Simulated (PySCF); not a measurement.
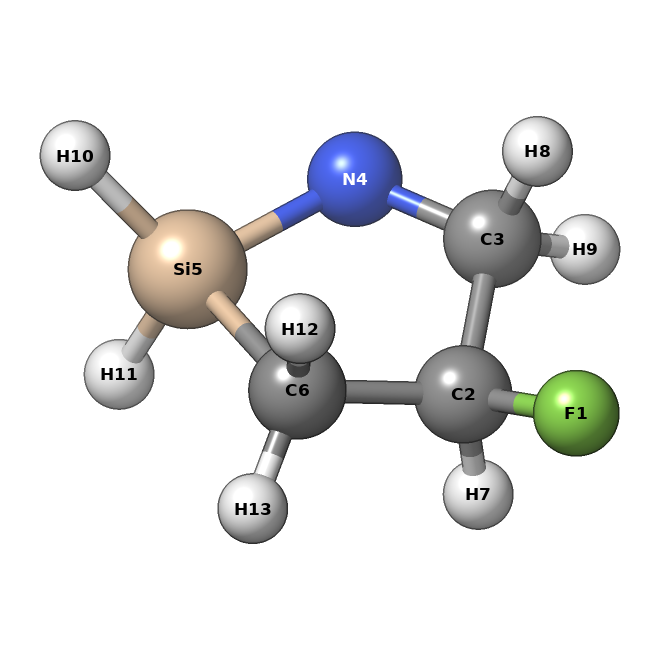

State: neutral, doublet. Computed geometry: GFN2-xTB optimisation. No frequency run is at hand to confirm it as a minimum. Computed with UKS B3LYP, pcH-1 on C F H N Si, non-relativistic (PySCF 2.14.0). Fermi-contact and spin-dipolar terms alone, no spin-orbit part.

Question: Which nucleus has the largest dipolar (anisotropic) hyperfine coupling?

Answer: 14N at N4: principal values −39.0, −38.4, 77.3 MHz.

List the isotropic and dipolar parts for the nuclei with the largest dipolar parts, one of each equivalent set.

```json
{"atom": "N4", "isotope": "14N", "a_iso (MHz)": "28.3", "dipolar part (MHz)": "−39.0, −38.4, 77.3"}
{"atom": "H8", "isotope": "1H", "a_iso (MHz)": "221.6", "dipolar part (MHz)": "−7.4, −3.3, 10.6"}
{"atom": "H9", "isotope": "1H", "a_iso (MHz)": "113.4", "dipolar part (MHz)": "−6.5, −3.9, 10.4"}
{"atom": "H10", "isotope": "1H", "a_iso (MHz)": "50.6", "dipolar part (MHz)": "−3.8, −2.3, 6.1"}
{"atom": "H11", "isotope": "1H", "a_iso (MHz)": "88.6", "dipolar part (MHz)": "−4.0, −1.8, 5.8"}
{"atom": "C3", "isotope": "13C", "a_iso (MHz)": "−34.3", "dipolar part (MHz)": "−5.4, 2.5, 2.9"}
{"atom": "H7", "isotope": "1H", "a_iso (MHz)": "−0.3", "dipolar part (MHz)": "−2.7, −2.3, 5.1"}
{"atom": "H12", "isotope": "1H", "a_iso (MHz)": "−0.4", "dipolar part (MHz)": "−2.4, −1.8, 4.1"}
```

The geometry is semi-empirical. Around Si such bond lengths and angles can be off by a tenth of an ångström or more and by several degrees, and values that hang on the shape move with them.

Timing: the PySCF run behind this (13 atoms in its input) took 38 s of wall time on one thread of Arm Neoverse V2, with a peak memory of 0.91 GiB. The host was shared with other jobs, which can slow a run.
